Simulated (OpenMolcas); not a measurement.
# SnO (tin(ii) oxide): CCSD(T)/def2-TZVP (core potential)

Aim: the vertical electron affinity of SnO (tin(ii) oxide) at CCSD(T)/def2-TZVP (core potential), from 2 runs. 

The calculation is run with OpenMolcas 26.06.

## 1. Starting point

The species is SnO (2 atoms), meant as a singlet with charge 0. As SMILES, `[O]=[Sn]`. Geometry: relaxed at PBE0-D4/def2-TZVP.

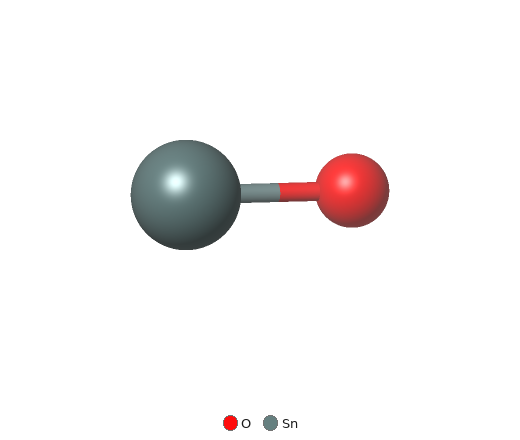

The structure, seen from a chosen angle (oxygen red, tin teal).

## 2. A single-point energy at CCSD(T)/def2-TZVP (core potential)

The input, mol.xyz:

```xyz
2

O      0.000000     0.000000    -0.007080
Sn     0.000000     0.000000     1.810660
```

The input, job.inp:

```
* OSn CCSD(T)
>>> EXPORT MOLCAS_PRINT=2

&GATEWAY
  BasLib = $CurrDir
  Coord = mol.xyz
  Basis = def2-TZVP
  Group = NoSym

&SEWARD

&SCF
  PrOrbitals = 0

&RASSCF
  FileOrb = $Project.ScfOrb
  Spin = 1
  Nactel = 0 0 0
  Inactive = 15
  Ras2 = 0
  OutOrbitals = Canonical
  OrbListing = Nothing

&MOTRA
  JobIph
  Frozen = 5

&CCSDT
  CCT
  Triples = 2
  Iterations = 50
  Extrapolation = 5 4
```

The basis set def2-TZVP is read from a file made from the Basis Set Exchange's data (not shown).

On the command line:

```bash
$ export MOLCAS_MEM=1860
$ pymolcas job.inp > job.log
```

The log of the run (excerpt; [...] marks lines left out):

```text
--- Start Module: gateway ---
[...]
--- Stop Module: gateway /rc=_RC_ALL_IS_WELL_ ---
[...]
      Basis functions           81
[...]
       Convergence after  14 Iterations
[...]
::    Total SCF energy                               -288.2186504463
[...]
      Total spin, S                                     0.0000000000
[...]
      Number of active orbitals                  0
[...]
      Spin quantum number                      0.0
[...]
      Active orbitals                            0
[...]
      Number of CSFs                             1
[...]
      Number of root(s) required                 1
[...]
      Convergence after  4 iterations
[...]
      Natural orbitals and occupation numbers for root  1
      ************************************************************************************************************************
      *                                                    Final results                                                     *
      ************************************************************************************************************************
[...]
::    RASSCF root number  1 Total energy:   -288.21865045
[...]
      Total electronic charge=   30.000000
      Total            charge=   -0.000000
[...]
      Dipole Moment (debye):
      Origin of the operator (angstrom)=    0.0000    0.0000    1.5967
                   X=  1.8331E-15               Y= -1.8219E-15               Z=  5.2244E+00           Total=  5.2244E+00
      Quadrupole Moment (debye*angstrom):
[...]
--- Start Module: motra ---
[...]
      *** WARNING: Default frozen orbitals is overwritten by user input.
      *** Default values:   1
[...]
--- Stop Module: motra /rc=_RC_ALL_IS_WELL_ ---
--- Start Module: ccsdt ---
[...]
      Convergence after                    18  Iterations
      Total energy (diff) :    -288.75858553      -0.00000003
[...]
 METHOD                       : CCSD+T(CCSD)+<T3(1)WT1> = CCSD(T)
[...]
       CCSD     =      -288.7585855290974
[...]
--- Stop Module: ccsdt /rc=_RC_ALL_IS_WELL_ ---
[...]
```

Wall time 34 s (1 thread of Arm Neoverse V2, shared host); peak memory 0.45 GiB.

## 3. The doublet anion

mol.xyz is that of step 2.

The input, job.inp:

```
&GATEWAY
  BasLib=$CurrDir
  Coord=mol.xyz
  Basis=def2-TZVP
  Group=NoSym

&SEWARD

&SCF
  UHF
  Charge=-1
  Spin=2
  PrOrbitals=0

&RASSCF
  FileOrb=$Project.UnaOrb
  Spin=2
  Nactel=1 0 0
  Inactive=15
  Ras2=1
  OutOrbitals=Canonical
  OrbListing=Nothing

&MOTRA
  JobIph
  Frozen=5

&CCSDT
  CCT
  Triples=3
  Iterations=50
  Extrapolation=5 4
```

The basis set def2-TZVP is read from a file made from the Basis Set Exchange's data (not shown).

On the command line:

```bash
$ export MOLCAS_MEM=1860
$ pymolcas job.inp > job.log
```

The log of the run (excerpt; [...] marks lines left out):

```text
--- Start Module: gateway ---
[...]
--- Stop Module: gateway /rc=_RC_ALL_IS_WELL_ ---
[...]
      Basis functions           81
[...]
       Convergence after  34 Iterations
[...]
::    Total SCF energy                               -288.2221410897
[...]
      Total spin, S                                     0.5143493856
[...]
      Number of active orbitals                  1
[...]
      Spin quantum number                      0.5
[...]
      Active orbitals                            1
[...]
      Number of CSFs                             1
[...]
      Number of root(s) required                 1
[...]
      Convergence after 13 iterations
[...]
      printout of CI-coefficients larger than  0.05 for root  1
      energy=    -288.218323
      conf/sym  1     Coeff  Weight
             1  u   1.00000 1.00000
      Natural orbitals and occupation numbers for root  1
      sym 1:   1.000000
      ************************************************************************************************************************
      *                                                    Final results                                                     *
[...]
::    RASSCF root number  1 Total energy:   -288.21832307
[...]
      Total electronic charge=   31.000000
      Total            charge=   -1.000000
[...]
      Dipole Moment (debye):
      Origin of the operator (angstrom)=    0.0000    0.0000    1.5967
                   X= -6.4811E-08               Y= -1.3594E-07               Z=  3.9836E+00           Total=  3.9836E+00
      Center of Charge (angstrom)
[...]
--- Start Module: motra ---
[...]
      *** WARNING: Default frozen orbitals is overwritten by user input.
      *** Default values:   1
[...]
--- Stop Module: motra /rc=_RC_ALL_IS_WELL_ ---
[...]
--- Start Module: ccsdt ---
[...]
      Convergence after                    18  Iterations
      Total energy (diff) :    -288.76477479      -0.00000005
[...]
 METHOD                       : CCSD+T(CCSD)+<T3(1)WT1>+<T3(1)UT2> = CCSD(T)
[...]
       CCSD     =      -288.7647747860422
[...]
--- Stop Module: ccsdt /rc=_RC_ALL_IS_WELL_ ---
[...]
```

Wall time 44 s (1 thread of Arm Neoverse V2, shared host); peak memory 0.45 GiB.

## 4. Outcome

Level: CCSD(T)/def2-TZVP (core potential), 5 core orbitals frozen.

| quantity | value |
| --- | --- |
| singlet SnO: total energy | -288.78569 Eh |
| singlet SnO: dipole moment (mean-field density) | 5.22 D |
| singlet SnO: HOMO energy (Hartree–Fock orbitals) | -10.41 eV |
| singlet SnO: LUMO energy (Hartree–Fock orbitals) | 0.27 eV |
| singlet SnO: HOMO–LUMO gap (Hartree–Fock orbitals) | 10.68 eV |
| singlet SnO: correlation energy (5 core orbitals frozen) | -567.0 mEh |
| singlet SnO: (T) correction | -27.11 mEh |
| doublet anion: total energy | -288.78934 Eh |
| doublet anion: (T) correction | -24.56 mEh |
| vertical electron affinity (to the doublet anion) | 0.099 eV |

What this shows: At fixed nuclei the extra electron is bound by 0.10 eV (2.3 kcal/mol). The basis has no diffuse functions, so the error can be as large as this value. The triples (singlet SnO) make up 4.8 % of the correlation energy.
